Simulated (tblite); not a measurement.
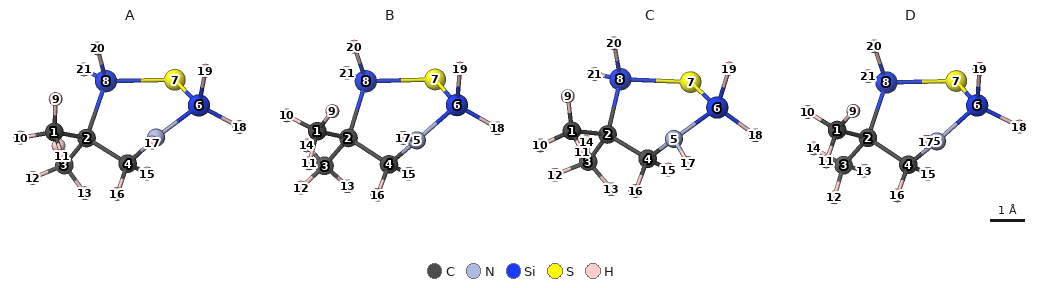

4 geometries from one relaxation of C4H13NSSi2, in shuffled order. The picture is a ball-and-stick view, seen at a tilt.

Level of theory: GFN2-xTB geometry optimisation, gas phase (tblite). 

Put them in the order of the run, from the start to the converged end.

C, A, B, D. They are steps 0, 30, 57, 118, at +1.219 eV, +0.316 eV, +0.104 eV relative to the last. Over 118 geometry steps the energy falls by 1.219 eV. The largest move after the best rigid fit is that of H14, 1.18 Å. By element the largest moves are H 1.18 Å, N 0.23 Å, Si 0.21 Å, C 0.20 Å, S 0.18 Å. Some distances before and after: N5–Si6 1.795 → 1.710 Å, C2–C4 1.486 → 1.540 Å, C4–H16 1.141 → 1.096 Å, C1–H10 1.121 → 1.088 Å. Among the angles between lasting bonds that change: C4–N5–Si6 108.3° → 123.3°, Si6–N5–H17 108.8° → 121.1°, S7–Si8–H21 114.1° → 103.7°. Groups turn about C2–C3 by about 60°, C1–C2 by about 50°. The run took 2.2 s on 1 thread of Arm Neoverse N1, with other jobs on the host.
